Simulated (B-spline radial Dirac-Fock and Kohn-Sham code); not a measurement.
Atomic Mc. Method: Dirac partial waves in the static Dirac–Fock field with Furness–McCarthy exchange, no polarisation or absorption (computed with a B-spline radial code).

Before looking at the plot, say what to expect. Its caption: Differential cross section for elastic electron scattering against angle at 17.7 keV and 56.7 keV, computed at the marked angles.

At 17.7 keV the cross section is 623 bohr²/sr at 0°, 0.0053 at 90° and 0.012 at 180°, with a minimum near 105°; the integral is 3.29 bohr². At 56.7 keV the cross section is 905 bohr²/sr at 0°, 8.2 × 10⁻⁴ at 90° and 0.0011 at 180°, with a minimum near 105°; the integral is 1.71 bohr².

The computed plot:

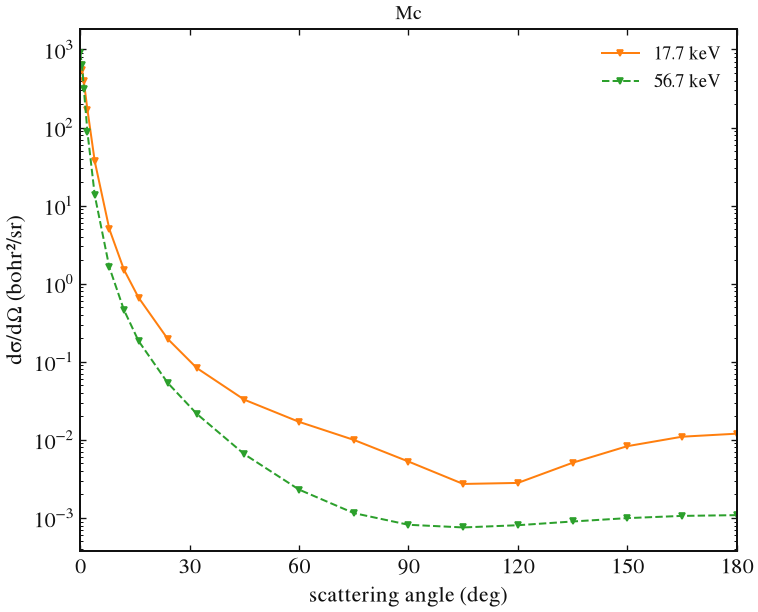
